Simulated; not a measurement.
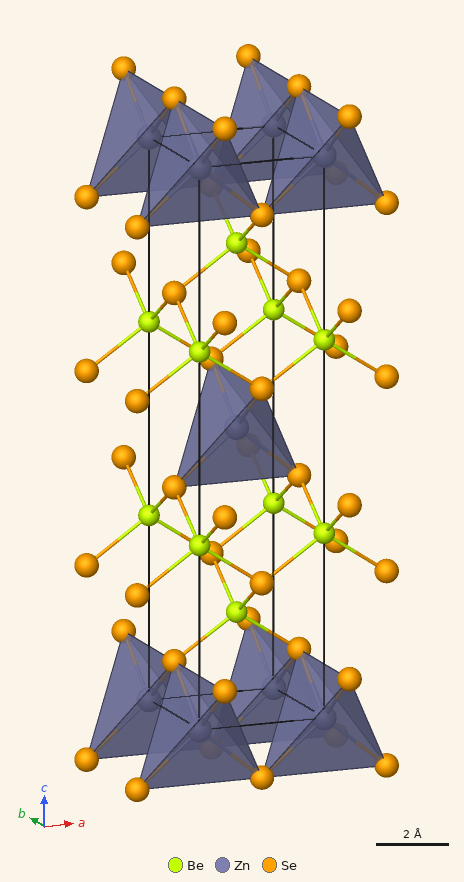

A polyhedral picture of a crystal structure, seen slightly off an axis. Lines trace the edges of the conventional unit cell. A few atoms beyond the faces are included.

Be2ZnSe3, space group I-4m2 (No. 119), a = 3.774 Å, b = 3.774 Å, c = 16.257 Å, α = 90.00°, β = 90.00°, γ = 90.00°. Origin of the cell: a structure type filled with these elements by a generator (whether the compound takes this form wasn't checked). Earlier steps of the study, as a rule a relaxation of our own, may have changed the cell and positions, so they can lie some per cent off the listed ones. It went into a calculation with the program.

This one geometry was computed with an electronic-structure code (DFT, plane waves, PAW) at three levels of theory: LDA, PBE and r2SCAN.

**Which level gives the highest pressure at this volume, and what does that say about its equilibrium volume?**

Highest: PBE (0.0 GPa), which points to the largest equilibrium volume. Lowest, with the smallest volume: LDA (-4.7 GPa). Levels within 0.5 GPa of each other can't be told apart.

**How does the band gap change with the level of theory?**

LDA: a gap of 2.46 eV, direct; PBE: a gap of 2.65 eV, indirect; r2SCAN: a gap of 3.11 eV, indirect.

**Collect the results in a table.**

| level | cutoff (eV) | k-mesh of the run's cell | gap (eV) | pressure (GPa) |
| --- | --- | --- | --- | --- |
| LDA | 420 | 8×8×8 | 2.46 | -4.7 |
| PBE | 420 | 8×8×8 | 2.65 | 0.0 |
| r2SCAN | 500 | 8×8×8 | 3.11 | -1.3 |

Gaps are taken on the k-mesh, the band path or extra points of each run.

Wall times with 6 atoms in the input: PBE single point, 1.9 min; LDA single point, 1.9 min; r2SCAN single point, 2.6 min. They ran on one thread of Intel Xeon 6975P-C (Granite Rapids). Launch command: `dft run input.yaml --threads 1 --pin off --max-ram 2560MiB --backend cpu --events-out ev --progress --plain --runs-dir out`. The times give a sense of scale, and aren't a controlled comparison. The hosts were shared with other jobs. The program was a development build.
